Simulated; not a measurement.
**YSe: a trial structure relaxed**

Where does YSe go from the start given, GeS type (Pnma, No. 62)?

Method: DFT PBE, scalar-relativistic, plane waves, PAW.

### 1 The system as given

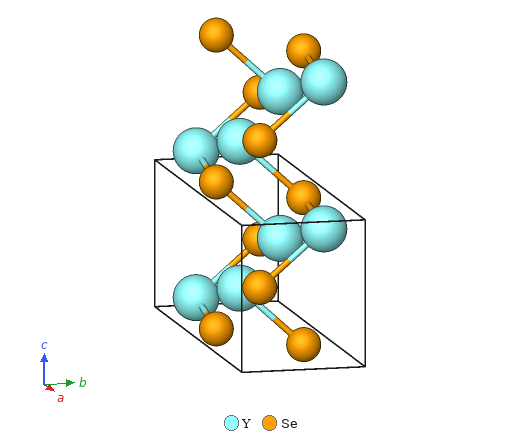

Start, viewed slightly off an axis; yttrium teal, selenium orange. 1×1×2 cells are drawn.

Structure file:

```
Y Se
1.0
    11.04630    0.00000    0.00000
     0.00000    3.86197    0.00000
     0.00000    0.00000    4.54972
Y Se
4 4
Cartesian
  1.3366 0.9655 0.4823
  9.7097 2.8965 4.0674
  4.1865 2.8965 2.7571
  6.8598 0.9655 1.7926
  9.4114 0.9655 2.2885
  1.6349 2.8965 2.2612
  7.1580 2.8965 0.0136
  3.8883 0.9655 4.5361
```

### 2 Quick check of gap, pressure and forces

File input.yaml:

```yaml
crystal:
  lattice:
    - [11.0462967568, 0.0, 0.0]
    - [0.0, 3.8619715673, 0.0]
    - [0.0, 0.0, 4.5497199286]
  atoms:
    - { symbol: "Y", position: [0.121, 0.25, 0.106] }
    - { symbol: "Y", position: [0.879, 0.75, 0.894] }
    - { symbol: "Y", position: [0.379, 0.75, 0.606] }
    - { symbol: "Y", position: [0.621, 0.25, 0.394] }
    - { symbol: Se, position: [0.852, 0.25, 0.503] }
    - { symbol: Se, position: [0.148, 0.75, 0.497] }
    - { symbol: Se, position: [0.648, 0.75, 0.003] }
    - { symbol: Se, position: [0.352, 0.25, 0.997] }
basis:
  ecutwfc: 420
kpoints:
  mp_grid: { grid: [2, 6, 4] }
hamiltonian:
  xc: pbe
scf:
  occupations: { method: gaussian, width: 0.1 }
  lower_state_search: "off"
output:
  forces: true
  stress: true
  eigenvalues: true
```

The run is started by

```sh
$ dft run input.yaml --threads 1 --pin off --max-ram 2560MiB --backend cpu --events-out ev --progress --plain --runs-dir out
```

Output, shortened:

```text
[...]
SCF converged after 8 iterations
Free energy (F): -37280.416727 eV
[...]
E sigma→0 (E₀):  -37280.404416 eV
Entropy (-TS):   -0.024621 eV (-3.078 meV/atom)
Fermi energy:    11.944040 eV
[...]
--- Forces (eV/Å), atoms counted from 1 ---
  atom   1  Y     -0.82860902     0.00000000    -1.25663521
  atom   2  Y      0.82860902     0.00000000     1.25663521
  atom   3  Y      0.82860902     0.00000000    -1.25663521
  atom   4  Y     -0.82860902     0.00000000     1.25663521
  atom   5  Se     1.51098587     0.00000000    -2.08902803
  atom   6  Se    -1.51098587     0.00000000     2.08902803
  atom   7  Se    -1.51098587     0.00000000    -2.08902803
  atom   8  Se     1.51098587     0.00000000     2.08902803
[...]
--- Stress (GPa, compression-positive) ---
       18.132027      -0.000000       0.000000
       -0.000000      11.308467       0.000000
        0.000000       0.000000       4.603143
  P = ⅓ Tr σ = 11.3479 GPa (113.479 kbar)
--- Band table (eV; the first three rows and the last of 24) ---
[...]
```

Run time: 17 s. Hardware: 1 thread of Arm Neoverse V2, shared host; peak memory 0.54 GiB.

From the probe: pressure 11.3 GPa, largest force 2.58 eV/Å, gap on this mesh none (metal). Stress or forces are large, so a loose relaxation on a coarse mesh comes first.

(Continued in part 2 of 3.)
